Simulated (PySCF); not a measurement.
# C₆H₁₄O: spin–spin coupling calculation

C₆H₁₄O, computed with OLYP/MINI indirect spin-spin coupling, non-relativistic, gas phase (PySCF 2.14.0).

The geometry comes from this level: GFN2-xTB. Figures and captions count atoms from 1; the log counts them from 0 in places.

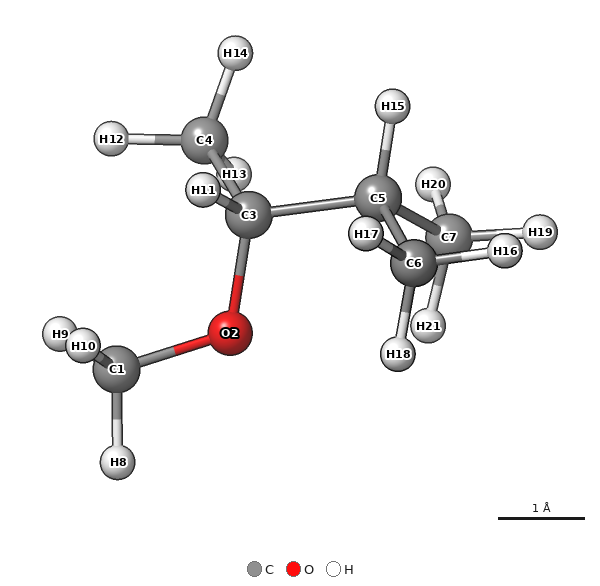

Figure 1. The structure (ball-and-stick view, seen at a tilt; atoms are numbered from 1 in the order of the input).

## The input
```
{"job": {"kind": "j", "xc": "OLYP", "basis": "MINI"}, "charge": 0, "multiplicity": 1}
C      2.318320    -0.953657     0.235687
O      0.996297    -0.591573     0.522392
C      0.362818     0.192587    -0.474358
C      0.864675     1.640779    -0.473884
C     -1.158021     0.100646    -0.241150
C     -1.620275    -1.344444    -0.418225
C     -1.546783     0.611155     1.143537
H      2.623422    -1.645096     1.019731
H      2.994388    -0.090990     0.238308
H      2.392478    -1.455937    -0.738140
H      0.580134    -0.248287    -1.464105
H      1.879090     1.698120    -0.861811
H      0.859123     2.035438     0.538138
H      0.223726     2.254673    -1.100712
H     -1.644448     0.720669    -1.002944
H     -2.695382    -1.419539    -0.274035
H     -1.379931    -1.706479    -1.415782
H     -1.123308    -1.979278     0.310138
H     -2.608155     0.447604     1.315582
H     -1.346004     1.674447     1.240450
H     -0.981085     0.076110     1.900711
```

The first line tells a small driver script what to run in PySCF; the rest is the geometry in Å.

Machine: 1 CPU thread, shared host.

Run as:
```bash
OMP_NUM_THREADS=1 python <driver script> task.json out
```

## What the program printed
```
coarse grid: 16288 points
cycle   1  E = -309.4873599785  dE =  7.104e-01  |g| = 4.493e-01  |ddm| = 6.334e+00
cycle   2  E = -309.4110267184  dE =  7.633e-02  |g| = 6.933e-01  |ddm| = 1.942e+00
cycle   3  E = -309.5536714879  dE = -1.426e-01  |g| = 6.128e-02  |ddm| = 1.177e+00
cycle   4  E = -309.5548071208  dE = -1.136e-03  |g| = 1.681e-02  |ddm| = 1.305e-01
cycle   5  E = -309.5548954908  dE = -8.837e-05  |g| = 1.347e-03  |ddm| = 2.880e-02
cycle   6  E = -309.5548961252  dE = -6.344e-07  |g| = 4.810e-04  |ddm| = 3.359e-03
final grid: 153664 points
cycle   7  E = -309.5763240401  dE = -1.898e-05  |g| = 1.447e-02  |ddm| = 5.202e-02
cycle   8  E = -309.5762875979  dE =  3.644e-05  |g| = 1.815e-02  |ddm| = 5.343e-02
cycle   9  E = -309.5763907132  dE = -1.031e-04  |g| = 1.619e-03  |ddm| = 2.998e-02
cycle  10  E = -309.5763915703  dE = -8.570e-07  |g| = 6.861e-05  |ddm| = 2.900e-03
cycle  11  E = -309.5763915717  dE = -1.486e-09  |g| = 3.060e-05  |ddm| = 1.708e-04
cycle  12  E = -309.5763915720  dE = -3.108e-10  |g| = 2.078e-06  |ddm| = 5.354e-05
```

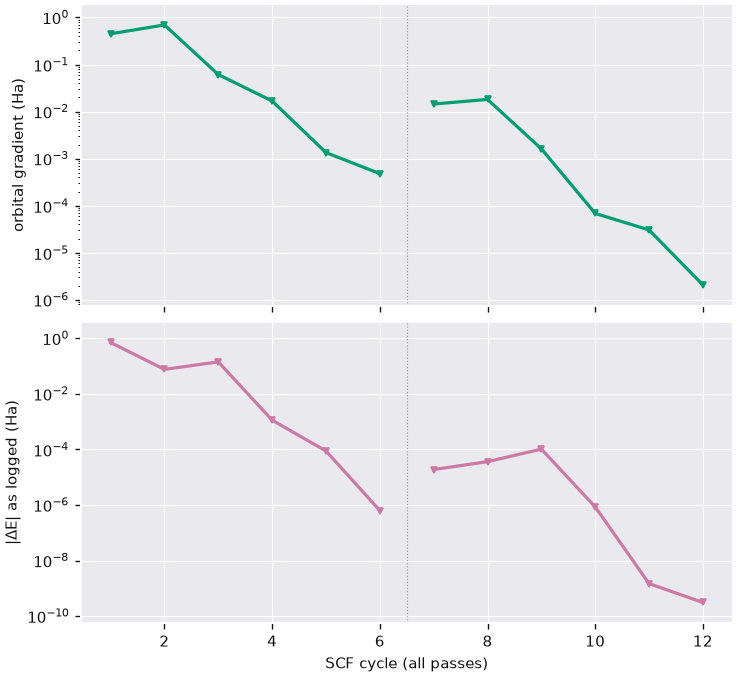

Figure 2. Convergence of the self-consistent field: orbital gradient and size of the energy change against the SCF cycle. The dotted line marks the change from a coarse to the final integration grid. The first 6 cycles use a coarse grid, the final grid takes over at cycle 7, and the field converges after 12 cycles in all.

```
converged SCF energy = -309.5763915720

Indirect spin-spin couplings (Hz)
  i      j    bonds     total        FC       PSO       DSO        SD
  0 C    1 O    1     27.646    26.094     1.703    -0.151         -
  0 C    2 C    2     -1.618    -1.413    -0.195    -0.010         -
  0 C    3 C    3      0.107     0.131    -0.016    -0.007         -
  0 C    4 C    3      2.360     2.443    -0.007    -0.076         -
  0 C    7 H    1     74.156    73.264    -0.086     0.978         -
  0 C    8 H    1     70.601    69.793    -0.221     1.030         -
  0 C    9 H    1     68.371    67.560    -0.215     1.026         -
  0 C   10 H    3      1.219     1.170    -0.077     0.125         -
  0 C   12 H    4     -0.166    -0.048    -0.020    -0.098         -
  0 C   13 H    4     -0.264     0.022     0.042    -0.328         -
  0 C   15 H    5     -0.209     0.047     0.035    -0.291         -
  0 C   18 H    5     -0.243     0.025     0.040    -0.308         -
  0 C   19 H    5     -0.189     0.032     0.019    -0.241         -
  0 C   20 H    5     -0.200    -0.013    -0.029    -0.158         -
  1 O    2 C    1     25.827    23.912     2.107    -0.192         -
  1 O    3 C    2     -0.710    -0.847     0.151    -0.013         -
  1 O    4 C    2     -6.112    -6.016    -0.056    -0.040         -
  1 O    5 C    3     -0.708    -0.762     0.076    -0.021         -
  1 O    6 C    3     -1.287    -1.296     0.033    -0.024         -
  1 O    7 H    2     -9.519    -8.746    -0.771    -0.002         -
  1 O    8 H    2     -2.039    -1.584    -0.508     0.053         -
  1 O    9 H    2     -2.406    -2.029    -0.427     0.050         -
  1 O   10 H    2     -2.334    -2.166    -0.137    -0.031         -
  1 O   11 H    3      0.169     0.098     0.060     0.011         -
  1 O   12 H    3      0.160     0.230     0.016    -0.086         -
  1 O   13 H    3     -0.455    -0.722     0.060     0.207         -
  1 O   14 H    3     -3.271    -3.368    -0.102     0.200         -
  2 C    3 C    1     19.647    20.394    -1.011     0.264         -
  2 C    4 C    1     22.164    22.807    -0.962     0.318         -
  2 C    5 C    2     -0.815    -0.771    -0.094     0.051         -
  2 C    6 C    2     -1.309    -1.313    -0.042     0.046         -
  2 C    7 H    3      5.387     5.897    -0.012    -0.498         -
  2 C    8 H    3      0.033     0.154    -0.128     0.007         -
  2 C    9 H    3      0.927     0.882    -0.075     0.120         -
  2 C   10 H    1     73.770    72.433    -0.202     1.540         -
  2 C   11 H    2     -2.848    -2.809    -0.104     0.065         -
  2 C   12 H    2     -3.775    -3.833    -0.041     0.098         -
  2 C   13 H    2     -1.983    -2.051    -0.016     0.085         -
  2 C   14 H    2     -1.837    -2.016    -0.008     0.187         -
  2 C   15 H    3      4.406     4.653     0.073    -0.319         -
  2 C   16 H    3      0.993     0.833    -0.028     0.188         -
  2 C   17 H    3      0.965     0.903    -0.068     0.130         -
  2 C   18 H    3      3.651     3.891     0.086    -0.325         -
  2 C   19 H    3      0.563     0.497    -0.042     0.108         -
  2 C   20 H    3      1.272     1.188    -0.065     0.149         -
  3 C    4 C    2      0.309     0.392    -0.120     0.037         -
  3 C    5 C    3      1.524     1.591    -0.005    -0.063         -
  3 C    6 C    3      0.690     0.700    -0.026     0.016         -
  3 C    7 H    4     -0.478    -0.208     0.049    -0.319         -
  3 C    8 H    4      0.820     0.625    -0.026     0.221         -
  3 C    9 H    4      0.180     0.281     0.021    -0.122         -
  3 C   10 H    2     -1.882    -1.769    -0.120     0.008         -
  3 C   11 H    1     69.364    68.301     0.119     0.944         -
  3 C   12 H    1     69.178    68.136     0.053     0.989         -
  3 C   13 H    1     67.864    66.871     0.042     0.951         -
  3 C   14 H    3      0.506     0.423    -0.036     0.119         -
  3 C   16 H    4     -0.228    -0.058     0.025    -0.195         -
  3 C   17 H    4     -0.373    -0.148     0.043    -0.268         -
  3 C   18 H    4     -0.185     0.032     0.050    -0.267         -
  4 C    5 C    1     20.201    20.795    -0.831     0.237         -
  4 C    6 C    1     20.005    20.619    -0.856     0.242         -
  4 C    7 H    4     -0.460    -0.208     0.028    -0.279         -
  4 C    8 H    4     -0.365    -0.130     0.041    -0.276         -
  4 C    9 H    4     -0.323    -0.179     0.021    -0.165         -
  4 C   10 H    2     -2.195    -2.260    -0.092     0.157         -
  4 C   11 H    3      3.927     4.202     0.049    -0.324         -
  4 C   12 H    3      0.487     0.477    -0.033     0.043         -
  4 C   13 H    3      0.911     0.734    -0.025     0.203         -
  4 C   14 H    1     73.182    71.818     0.012     1.351         -
  4 C   15 H    2     -2.616    -2.585    -0.019    -0.012         -
  4 C   16 H    2     -2.625    -2.580    -0.044    -0.001         -
  4 C   17 H    2     -3.245    -3.265    -0.027     0.046         -
  4 C   18 H    2     -2.706    -2.683    -0.023    -0.000         -
  4 C   19 H    2     -2.674    -2.632    -0.054     0.011         -
  4 C   20 H    2     -3.228    -3.247    -0.038     0.057         -
  5 C    6 C    2     -0.411    -0.284    -0.138     0.011         -
  5 C    8 H    5     -0.179     0.041     0.046    -0.266         -
  5 C   10 H    3      1.104     0.976    -0.032     0.160         -
  5 C   12 H    4     -0.294    -0.078     0.048    -0.264         -
  5 C   13 H    4     -0.177    -0.013     0.031    -0.195         -
  5 C   14 H    2     -3.358    -3.238    -0.067    -0.053         -
  5 C   15 H    1     69.331    68.370     0.051     0.909         -
  5 C   16 H    1     68.390    67.404     0.057     0.929         -
  5 C   17 H    1     69.732    68.760    -0.009     0.981         -
  5 C   18 H    3      1.061     1.018    -0.030     0.073         -
  5 C   19 H    3      4.505     4.860     0.048    -0.403         -
  5 C   20 H    3      0.691     0.700    -0.034     0.025         -
  6 C    7 H    5     -0.162    -0.003     0.016    -0.174         -
  6 C    8 H    5     -0.169    -0.009     0.027    -0.186         -
  6 C    9 H    5     -0.178     0.042     0.038    -0.258         -
  6 C   10 H    3      2.430     2.750     0.070    -0.390         -
  6 C   11 H    4     -0.247    -0.021     0.061    -0.286         -
  6 C   14 H    2     -3.238    -3.129    -0.059    -0.050         -
  6 C   15 H    3      0.774     0.761    -0.031     0.044         -
  6 C   16 H    3      4.364     4.728     0.044    -0.408         -
  6 C   17 H    3      0.929     0.911    -0.037     0.055         -
  6 C   18 H    1     69.511    68.522     0.064     0.924         -
  6 C   19 H    1     68.963    67.943     0.061     0.958         -
  6 C   20 H    1     69.903    68.897     0.006     1.000         -
  7 H    8 H    2     -8.242    -6.904     0.532    -1.870         -
  7 H    9 H    2     -8.579    -7.221     0.529    -1.886         -
  7 H   10 H    4     -1.677    -0.403     0.249    -1.522         -
  7 H   11 H    5     -0.868    -0.058     0.180    -0.990         -
  7 H   12 H    5     -0.665     0.069     0.128    -0.862         -
  7 H   13 H    5     -1.203     0.022     0.297    -1.522         -
  7 H   14 H    5     -0.918     0.205     0.280    -1.403         -
  7 H   15 H    6     -0.727    -0.003     0.154    -0.879         -
  7 H   16 H    6     -0.503    -0.004     0.077    -0.576         -
  7 H   18 H    6     -0.704     0.015     0.151    -0.870         -
  7 H   19 H    6     -0.701    -0.005     0.129    -0.826         -
  8 H    9 H    2     -6.721    -5.498     0.480    -1.703         -
  8 H   11 H    5      1.280    -0.488    -0.478     2.247         -
  8 H   12 H    5      0.431     0.004    -0.188     0.616         -
  8 H   13 H    5     -0.663     0.068     0.189    -0.919         -
  8 H   14 H    5     -0.914    -0.045     0.256    -1.126         -
  8 H   15 H    6     -0.933     0.007     0.245    -1.185         -
  8 H   16 H    6     -0.698    -0.003     0.174    -0.869         -
  8 H   17 H    6     -0.840    -0.013     0.165    -0.992         -
  8 H   18 H    6     -0.851     0.003     0.215    -1.068         -
  8 H   19 H    6     -0.401     0.000     0.081    -0.482         -
  8 H   20 H    6     -0.452     0.005     0.036    -0.493         -
  9 H   10 H    4      2.514     0.868    -0.502     2.148         -
  9 H   11 H    5      0.220     0.016    -0.095     0.298         -
  9 H   12 H    5     -0.974    -0.008     0.239    -1.205         -
  9 H   13 H    5     -0.862    -0.088     0.212    -0.987         -
  9 H   14 H    5     -0.699    -0.022     0.197    -0.875         -
  9 H   15 H    6     -0.674     0.001     0.163    -0.838         -
  9 H   16 H    6      0.355     0.010    -0.128     0.473         -
  9 H   18 H    6     -0.802     0.043     0.221    -1.067         -
  9 H   19 H    6     -0.851    -0.003     0.220    -1.069         -
  9 H   20 H    6     -0.795    -0.014     0.138    -0.919         -
 10 H   11 H    3      2.423     2.179    -0.170     0.415         -
 10 H   12 H    3      5.069     6.899     0.483    -2.312         -
 10 H   13 H    3      0.107     0.298     0.015    -0.206         -
 10 H   14 H    3      0.939     0.716    -0.098     0.321         -
 10 H   15 H    4     -1.191    -0.246     0.273    -1.217         -
 10 H   16 H    4      1.222    -0.236    -0.465     1.923         -
 10 H   17 H    4     -0.214    -0.106    -0.021    -0.086         -
 10 H   18 H    4     -0.882     0.318     0.397    -1.596         -
 10 H   19 H    4     -1.372    -0.262     0.338    -1.449         -
 10 H   20 H    4     -1.412    -0.236     0.339    -1.516         -
 11 H   12 H    2     -9.020    -7.858     0.585    -1.747         -
 11 H   13 H    2     -9.451    -8.201     0.611    -1.861         -
 11 H   14 H    4     -1.082    -0.232     0.230    -1.080         -
 11 H   15 H    5     -0.649     0.293     0.292    -1.234         -
 11 H   16 H    5     -0.562     0.001     0.179    -0.742         -
 11 H   17 H    5     -0.859    -0.018     0.252    -1.093         -
 11 H   18 H    5     -1.121    -0.031     0.315    -1.405         -
 11 H   19 H    5     -0.747    -0.077     0.184    -0.854         -
 11 H   20 H    5     -0.772     0.039     0.208    -1.020         -
 12 H   13 H    2     -9.192    -7.956     0.581    -1.818         -
 12 H   14 H    4     -0.472    -0.053     0.092    -0.511         -
 12 H   15 H    5     -0.811    -0.024     0.264    -1.051         -
 12 H   16 H    5     -0.882     0.004     0.288    -1.174         -
 12 H   17 H    5     -0.630     0.018     0.197    -0.845         -
 12 H   18 H    5     -0.691    -0.047     0.182    -0.826         -
 12 H   19 H    5      1.370    -0.531    -0.519     2.421         -
 12 H   20 H    5      0.677     0.072    -0.222     0.827         -
 13 H   14 H    4      1.161    -0.288    -0.469     1.918         -
 13 H   15 H    5     -0.550     0.044     0.206    -0.800         -
 13 H   16 H    5     -0.341     0.007     0.115    -0.463         -
 13 H   17 H    5     -0.883    -0.018     0.291    -1.155         -
 13 H   18 H    5     -0.548     0.043     0.168    -0.760         -
 13 H   19 H    5      0.745     0.030    -0.255     0.969         -
 13 H   20 H    5     -0.738     0.010     0.199    -0.947         -
 14 H   15 H    3      1.225     1.391    -0.018    -0.148         -
 14 H   16 H    3      1.276     1.345    -0.050    -0.019         -
 14 H   17 H    3      5.478     7.363     0.532    -2.417         -
 14 H   18 H    3      0.825     1.081     0.019    -0.275         -
 14 H   19 H    3      1.775     1.740    -0.098     0.133         -
 14 H   20 H    3      5.389     7.261     0.529    -2.401         -
 15 H   16 H    2     -9.375    -8.043     0.619    -1.952         -
 15 H   17 H    2     -9.110    -7.846     0.579    -1.843         -
 15 H   18 H    4      0.834    -0.289    -0.368     1.490         -
 15 H   19 H    4     -1.224    -0.204     0.278    -1.297         -
 15 H   20 H    4     -0.503    -0.090     0.085    -0.498         -
 16 H   17 H    2     -9.065    -7.880     0.559    -1.744         -
 16 H   18 H    4     -1.242    -0.160     0.299    -1.381         -
 16 H   20 H    4     -1.405    -0.285     0.317    -1.438         -
 17 H   18 H    4     -0.311    -0.101     0.020    -0.229         -
 17 H   19 H    4     -1.416    -0.284     0.325    -1.457         -
 17 H   20 H    4      0.942    -0.112    -0.347     1.401         -
 18 H   19 H    2     -9.463    -8.196     0.602    -1.870         -
 18 H   20 H    2     -9.100    -7.869     0.576    -1.807         -
 19 H   20 H    2     -8.971    -7.827     0.552    -1.696         -
```

## Key numbers

| quantity | value |
| --- | --- |
| outcome | converged |
| total energy | −309.576392 hartree |
| HOMO | −6.32 eV |
| LUMO | 2.03 eV |
| dipole moment | 1.10 D |
| wall time | 7.1 s |
| peak memory | 0.42 GiB |

## Notes

Settings chosen away from the usual ones: OLYP/MINI.

Hardware: one thread of Arm Neoverse V2. The machine was shared with other jobs.
